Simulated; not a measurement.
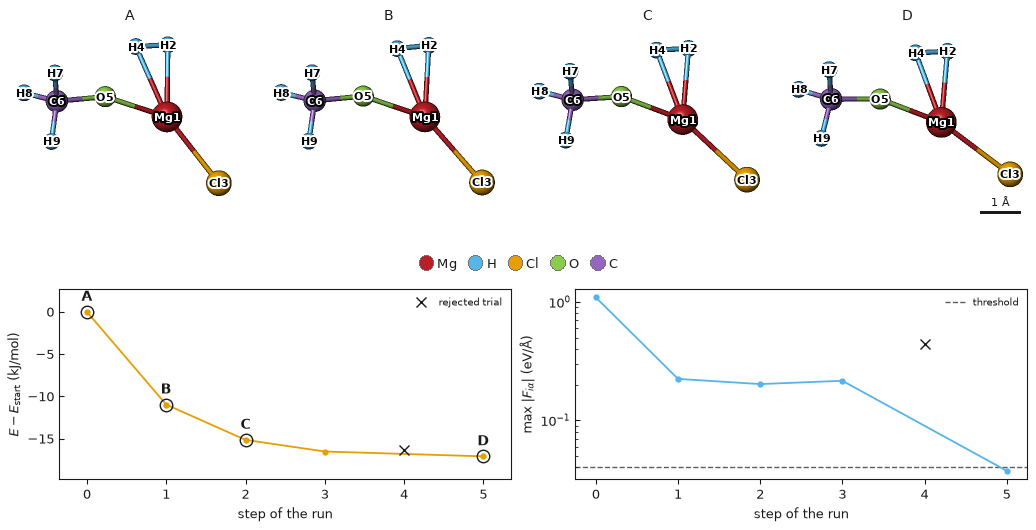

Frames of a constrained relaxation of CH₅ClMgO, marked on the history of the run. A ball-and-stick model, seen at a tilt.

The reaction that was planned forms Mg1–O5, H2–H4 and breaks Mg1–H2, H4–O5 (atoms numbered from 1 in input order).

Theory: RKS PBE0-D4/def2-SVP. Set-up: held fixed: the distance between atoms 1 (Mg) and 5 (O), the distance between atoms 2 (H) and 4 (H), the distance between atoms 1 (Mg) and 2 (H), the distance between atoms 4 (H) and 5 (O), counting from 1; force threshold 0.04 eV/Å; at most 150 steps.

Question: Describe the path.

Answer: Cl3 moves most after the best rigid fit: 0.49 Å. Largest moves by element: Cl 0.49 Å, H 0.20 Å, Mg 0.17 Å, O 0.09 Å, C 0.09 Å. Among the contacts that change: Mg1–Cl3 2.115 → 2.208 Å, Mg1–H4 1.944 → 1.881 Å, C6–H7 1.097 → 1.107 Å. Among the angles between lasting bonds that change: H2–Mg1–Cl3 136.2° → 114.7°, Cl3–Mg1–H4 163.3° → 142.3°, Cl3–Mg1–O5 142.6° → 162.5°. After 4 accepted moves (5 points after the start) the energy has fallen by 17.1 kJ/mol. The largest force component left free by the constraints goes from 1.1 to 0.037 eV/Å. The line search rejected the trial step at point 4 of the run, counted from 0. The run took 7.5 s on 4 threads of Arm Neoverse V2, on a shared host. From step 0 to 1: Cl3 moves most (0.12 Å), energy −11.0 kJ/mol. From step 1 to 2: Cl3 moves most (0.19 Å), energy −4.17 kJ/mol. From step 2 to 5: Cl3 moves most (0.19 Å), energy −1.95 kJ/mol.
